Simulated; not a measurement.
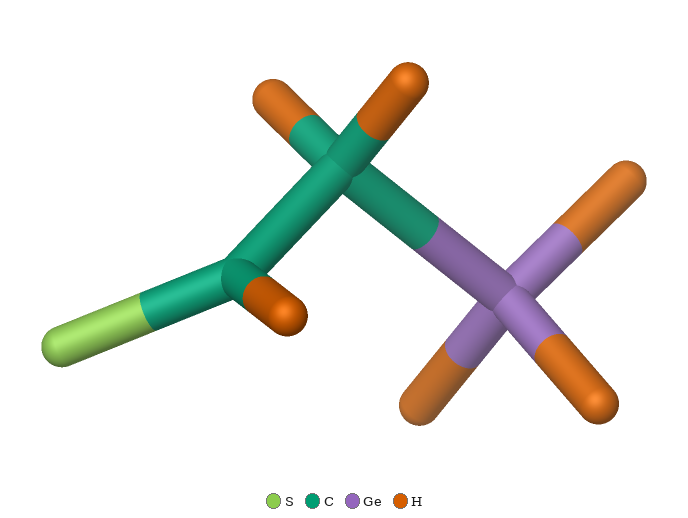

Computed geometry: PBE0-D4/def2-TZVP optimisation. No frequency run is at hand to confirm it as a minimum.

Give the structural formula.

SMILES: S=C[CH2][GeH3]

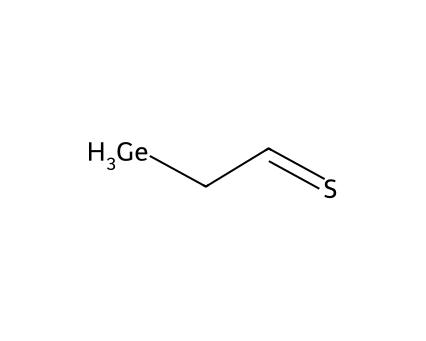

A run of the PBE0-D4/def2-TZVP relaxation behind this (10 atoms in its input) took 41 s of wall time on 4 threads of Arm Neoverse N1. The host was shared, so the time is rough. The program was a development build.
